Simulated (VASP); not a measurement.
# C (Diamond): time-dependent DFT spectra

Aim: the absorption of C (Diamond) from time-dependent DFT with and without exact exchange. The cell has space group Fd-3m. The start is a cell from a database of measured crystal structures.

Calculated with VASP 6.6.1; LDA; plane waves and PAW (C), in the first sound run; inputs show where later runs differ.

## 1. The structure

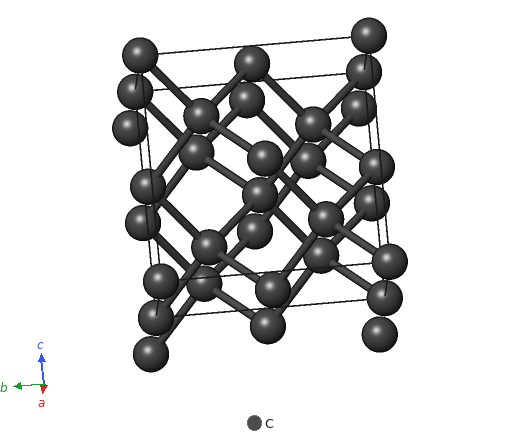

The cell as given, from a free direction (carbon dark grey). 2×1×1 cells are drawn. This picture shows the conventional cell, with its axes. Bonds to atoms that aren't drawn are left out. Some periodic images of atoms are drawn too.

As a file:

```
C
1.0
     0.00000    1.78337    1.78337
     1.78337    0.00000    1.78337
     1.78337    1.78337    0.00000
C
2
Cartesian
  2.6751 2.6751 2.6751
  1.7834 1.7834 1.7834
```

## 2. Ground state at LDA

Many-body steps start from the orbitals of a self-consistent run, here LDA. EDIFF is tight for accurate orbitals, and a narrow smearing avoids fractional occupations.

INCAR reads:

```
SYSTEM = C
PREC = Accurate
ENCUT = 420
EDIFF = 1E-08
NELM = 100
ISMEAR = 0
SIGMA = 0.01
LREAL = .FALSE.
ALGO = Normal
GGA = CA
NBANDS = 10
LORBIT = 11
LWAVE = .TRUE.
LCHARG = .FALSE.
KPAR = 8
```

POSCAR reads:

```
C
1.0
    0.0000000000      1.7833700000      1.7833700000
    1.7833700000      0.0000000000      1.7833700000
    1.7833700000      1.7833700000      0.0000000000
C
2
Direct
    0.7500000000      0.7500000000      0.7500000000
    0.5000000000      0.5000000000      0.5000000000
```

KPOINTS reads:

```
Automatic mesh
0
Gamma
8 8 8
0 0 0
```

Potentials, in the order of the species: C (PBE family, release 64).

Started as:

```sh
mpirun -np 8 vasp_std
```

Output:

```text
[banner, memory and clock lines left out]
running    8 mpi-ranks, on    1 nodes
 distrk:  each k-point on    1 cores,    8 groups
 distr:  one band on    1 cores,    1 groups

 POSCAR found type information on POSCAR C
 POSCAR found :  1 types and       2 ions
|                                                                             |
|           W    W    AA    RRRRR   N    N  II  N    N   GGGG   !!!           |
|           W    W   A  A   R    R  NN   N  II  NN   N  G    G  !!!           |
|           W    W  A    A  R    R  N N  N  II  N N  N  G       !!!           |
|           W WW W  AAAAAA  RRRRR   N  N N  II  N  N N  G  GGG   !            |
|           WW  WW  A    A  R   R   N   NN  II  N   NN  G    G                |
|           W    W  A    A  R    R  N    N  II  N    N   GGGG   !!!           |
|                                                                             |
|     For optimal performance we recommend to set                             |
|       NCORE = 2 up to number-of-cores-per-socket                            |
|     NCORE specifies how many cores store one orbital (NPAR=cpu/NCORE).      |
|     This setting can greatly improve the performance of VASP for DFT.       |
|     The default, NCORE=1 might be grossly inefficient on modern             |
|     multi-core architectures or massively parallel machines. Do your        |
|     Unfortunately you need to use the default for GW and RPA                |
|     calculations (for HF NCORE is supported but not extensively tested      |
|     yet).                                                                   |
|                                                                             |

|                                                                             |
|               ----> ADVICE to this user running VASP <----                  |
|                                                                             |
|     You enforced a specific xc type in the INCAR file but a different       |
|     [... a line on the potential file left out ...]
|     I HOPE YOU KNOW WHAT YOU ARE DOING!                                     |
|                                                                             |

 LDA part: xc-table for (Slater(with rela. corr.)+CA(PZ))
 , standard interpolation
 POSCAR, INCAR and KPOINTS ok, starting setup
 FFT: planning ... GRIDC
 FFT: planning ... GRID_SOFT
 FFT: planning ... GRID
 WAVECAR not read
 entering main loop
       N       E                     dE             d eps       ncg     rms          rms(c)
DAV:   1    -0.529196874084E+01   -0.52920E+01   -0.42971E+03   646   0.649E+02
DAV:   2    -0.207831499298E+02   -0.15491E+02   -0.15100E+02   786   0.113E+02
DAV:   3    -0.210205157332E+02   -0.23737E+00   -0.23692E+00   678   0.108E+01
DAV:   4    -0.210208909711E+02   -0.37524E-03   -0.37522E-03   618   0.530E-01
DAV:   5    -0.210208914067E+02   -0.43565E-06   -0.43565E-06   666   0.172E-02    0.556E+00
DAV:   6    -0.204595969549E+02    0.56129E+00   -0.31825E-01   592   0.414E+00    0.323E+00
DAV:   7    -0.202624982960E+02    0.19710E+00   -0.37594E-01   624   0.450E+00    0.713E-01
DAV:   8    -0.202622712665E+02    0.22703E-03   -0.72262E-03   602   0.747E-01    0.245E-02
DAV:   9    -0.202622625210E+02    0.87455E-05   -0.25729E-05   646   0.413E-02    0.184E-02
DAV:  10    -0.202622640238E+02   -0.15028E-05   -0.14723E-06   630   0.105E-02    0.383E-03
DAV:  11    -0.202622639827E+02    0.41029E-07   -0.46945E-08   676   0.176E-03    0.558E-04
DAV:  12    -0.202622639778E+02    0.49038E-08   -0.83936E-10   330   0.282E-04
   1 F= -.20262264E+02 E0= -.20262264E+02  d E =-.763823E-19
 writing wavefunctions
```

Elapsed: 1.4 s, on 8 MPI ranks of Intel Xeon Platinum 8488C (Sapphire Rapids), shared host; peak memory 0.81 GiB; 6.2 s of CPU time.

The logs omit lines about the potential files and the build; timing stands in the text.

Parts of OUTCAR (step 2):

```text
ion  position               nearest neighbor table
   1  0.750  0.750  0.750-   2 1.54   2 1.54   2 1.54   2 1.54
   2  0.500  0.500  0.500-   1 1.54   1 1.54   1 1.54   1 1.54

  LATTYP: Found a face centered cubic cell.
 ALAT       =     3.5667400000

 Subroutine GETGRP returns: Found 48 space group operations
 (whereof 24 operations were pure point group operations)

The static configuration has the point symmetry T_d .
 The point group associated with its full space group is O_h .

 Found     29 irreducible k-points:

   k-points           NKPTS =     29   k-points in BZ     NKDIM =     29   number of bands    NBANDS=     10

   dimension x,y,z NGX =    18 NGY =   18 NGZ =   18
   dimension x,y,z NGXF=    36 NGYF=   36 NGZF=   36

   ENCUT  =  420.0 eV  30.87 Ry    5.56 a.u.   4.21  4.21  4.21*2*pi/ulx,y,z

   NELECT =       8.0000    total number of electrons

 k-points in reciprocal lattice and weights: Automatic mesh
   0.00000000  0.00000000  0.00000000       0.002
   0.12500000  0.00000000  0.00000000       0.016
   0.25000000  0.00000000  0.00000000       0.016
   0.37500000  0.00000000  0.00000000       0.016
   0.50000000  0.00000000  0.00000000       0.008
   0.12500000  0.12500000  0.00000000       0.012
   0.25000000  0.12500000  0.00000000       0.047
   0.37500000  0.12500000  0.00000000       0.047
   0.50000000  0.12500000  0.00000000       0.047
[...]
-0.37500000  0.50000000  0.12500000       0.023
  -0.25000000  0.50000000  0.25000000       0.012

 average (electrostatic) potential at core
       1 -45.3713       2 -45.3713

 E-fermi :   9.5706

 k-point     1 :       0.0000    0.0000    0.0000
  band No.  band energies     occupation
      1     -11.8281      2.00000
      2       9.5125      2.00000
      3       9.5125      2.00000
      4       9.5125      2.00000
      5      15.0462      0.00000
      6      15.0462      0.00000
      7      15.0462      0.00000
      8      23.0661      0.00000
      9      28.5022      0.00000
    ...

 k-point     2 :       0.1250    0.0000    0.0000
  band No.  band energies     occupation
      1     -11.3964      2.00000
      2       7.1089      2.00000
      3       8.8579      2.00000
      4       8.8579      2.00000
      5      15.9069      0.00000
      6      15.9069      0.00000
      7      16.3600      0.00000
      8      23.3620      0.00000
      9      29.1385      0.00000
    ...

 k-point     3 :       0.2500    0.0000    0.0000
  band No.  band energies     occupation
      1     -10.1136      2.00000
      2       2.9580      2.00000
      3       7.7586      2.00000
      4       7.7586      2.00000
      5      17.2473      0.00000
      6      17.2473      0.00000
      7      17.7100      0.00000
      8      24.1130      0.00000
      9      29.9194      0.00000
    ...

  Total       -0.9999259     -0.9999259     -0.9999259     -0.0000000      0.0000000     -0.0000000
  in kB     -141.2290483   -141.2290483   -141.2290483     -0.0000000      0.0000000     -0.0000000
  external PRESSURE =    -141.2290483 kB  Pullay stress =       0.0000000 kB

  energy-cutoff  :      420.00
  volume of cell :       11.34
      direct lattice vectors                 reciprocal lattice vectors
     0.000000000  1.783370000  1.783370000    -0.280368067  0.280368067  0.280368067
     1.783370000  0.000000000  1.783370000     0.280368067 -0.280368067  0.280368067
     1.783370000  1.783370000  0.000000000     0.280368067  0.280368067 -0.280368067

 POSITION                                       TOTAL-FORCE (eV/Angst)
 -----------------------------------------------------------------------------------
      2.67505      2.67505      2.67505        -0.000000     -0.000000     -0.000000
      1.78337      1.78337      1.78337         0.000000      0.000000      0.000000
 -----------------------------------------------------------------------------------
    total drift:                                0.000000     -0.000000      0.000000

  FREE ENERGIE OF THE ION-ELECTRON SYSTEM (eV)
  ---------------------------------------------------
  free  energy   TOTEN  =       -20.2622639778 eV

  energy  without entropy=      -20.2622639778  energy(sigma->0) =      -20.26226398

 total charge
# of ion       s       p       d       tot
------------------------------------------
    1        0.815   1.755   0.000   2.569
    2        0.815   1.755   0.000   2.569
--------------------------------------------------
tot          1.630   3.509   0.000   5.139

[... 3 further parts left out ...]
```

The gap is read on the k-mesh alone, so it is an upper bound where the band edges lie off the mesh. The PAW data sets were made with PBE, though LDA sets exist; this is a small mismatch.

A gap read on the k-mesh alone can miss the band edges.

This step gave:

```yaml
free_energy_toten: -20.26 eV
fermi_energy: 9.571 eV
pressure: -14.12 GPa
gap_on_the_k_mesh: 4.090 eV
least_direct_gap_on_the_k_mesh: 5.534 eV
```

## 3. Empty bands, functional LDA

ALGO = Exact diagonalises the converged Hamiltonian in one step, and LOPTICS writes the k-derivatives of the orbitals (WAVEDER), which give the transition dipoles.

INCAR reads:

```
SYSTEM = C
PREC = Accurate
ENCUT = 420
ISMEAR = 0
SIGMA = 0.01
LREAL = .FALSE.
GGA = CA
NBANDS = 24
ALGO = Exact
NELM = 1
LWAVE = .TRUE.
LCHARG = .FALSE.
LOPTICS = .TRUE.
NEDOS = 1000
CSHIFT = 0.1
```

POSCAR is that of step 2.

KPOINTS is that of step 2.

Started as:

```sh
mpirun -np 8 vasp_std
```

Output:

```text
[banner, memory and clock lines left out]
running    8 mpi-ranks, on    1 nodes
 distrk:  each k-point on    8 cores,    1 groups
 distr:  one band on    1 cores,    8 groups

 POSCAR found type information on POSCAR C
 POSCAR found :  1 types and       2 ions
 [... a notice as in an earlier step ...]

 [... a notice as in an earlier step ...]

 LDA part: xc-table for (Slater(with rela. corr.)+CA(PZ))
 , standard interpolation
 found WAVECAR, reading the header
  number of bands has changed, file:    10 present:    24
  trying to continue reading WAVECAR, but it might fail
 POSCAR, INCAR and KPOINTS ok, starting setup
 FFT: planning ... GRIDC
 FFT: planning ... GRID_SOFT
 FFT: planning ... GRID
 reading WAVECAR
 random initialization beyond band           10
 the WAVECAR file was read successfully
 initial charge from wavefunction
 entering main loop
       N       E                     dE             d eps       ncg     rms          rms(c)
DIA:   1    -0.202622639766E+02   -0.20262E+02    0.00000E+00     0   0.000E+00
   1 F= -.20262264E+02 E0= -.20262264E+02  d E =-.656914E-13
 writing wavefunctions
 optical routines
 imaginary and real dielectric function
 recalculating local potential from charge density
 direction            1
 direction            2
 direction            3
```

Run time: 2.2 s. Hardware: 8 MPI ranks; peak memory 0.84 GiB.

OUTCAR, selected parts (step 3):

```text
 Found     29 irreducible k-points:

   k-points           NKPTS =     29   k-points in BZ     NKDIM =     29   number of bands    NBANDS=     24

   NELECT =       8.0000    total number of electrons

 E-fermi :   9.5573

 k-point     3 :       0.2500    0.0000    0.0000
  band No.  band energies     occupation
      1     -10.1136      2.00000
      2       2.9580      2.00000
      3       7.7586      2.00000
      4       7.7586      2.00000
      5      17.2473      0.00000
      6      17.2474      0.00000
      7      17.7100      0.00000
      8      24.1130      0.00000
      9      29.9195      0.00000
    ...

 k-point     5 :       0.5000    0.0000    0.0000
  band No.  band energies     occupation
      1      -5.9849      2.00000
      2      -3.8728      2.00000
      3       6.7049      2.00000
      4       6.7049      2.00000
      5      17.8977      0.00000
      6      17.8977      0.00000
      7      18.5204      0.00000
      8      24.9226      0.00000
      9      31.0542      0.00000
    ...

  Total       -0.9999381     -0.9999381     -0.9999381     -0.0000000      0.0000000     -0.0000000
  in kB     -141.2307734   -141.2307734   -141.2307734     -0.0000000      0.0000000     -0.0000000
  external PRESSURE =    -141.2307734 kB  Pullay stress =       0.0000000 kB

 POSITION                                       TOTAL-FORCE (eV/Angst)
 -----------------------------------------------------------------------------------
      2.67505      2.67505      2.67505         0.000000     -0.000000      0.000000
      1.78337      1.78337      1.78337        -0.000000      0.000000     -0.000000
 -----------------------------------------------------------------------------------
    total drift:                                0.000000     -0.000000      0.000000

  FREE ENERGIE OF THE ION-ELECTRON SYSTEM (eV)
  ---------------------------------------------------
  free  energy   TOTEN  =       -20.2622639766 eV

  energy  without entropy=      -20.2622639766  energy(sigma->0) =      -20.26226398

 plasma frequency squared (from intraband transitions) (eV^2)
  --------------------------------------------------------------------------------------
       0.000      -0.000      -0.000
       0.000       0.000       0.000
      -0.000       0.000       0.000

[... 13 parts as in an earlier step ...]
```

WAVECAR now holds 24 bands for 8 electrons. Its independent-particle dielectric tensor has xx, yy, zz = 6.0, 6.0, 6.0 on this mesh, which isn't tested for convergence in mesh or bands and lacks local fields.

[end of part 1 of 5]

[Lines on the potential files, build, host, timing and source positions are cut from VASP's logs without a mark.]

[Logs are printed without paths, hosts, clocks, repeated set-up lines and the standing remarks that a program may print on its own settings, such as how far it seeks lower states.]

[Hosts, paths, dates, database ids (printed as entryN), source tags and the programs' standing remarks are cut or masked in the printed files.]

[Pressures printed for these runs are not shown converged in the cutoff: they can be off by several GPa and have the wrong sign.]

[In band tables of VASP the shares of atoms and orbitals are scaled to a sum of 1 inside the atoms' spheres.]
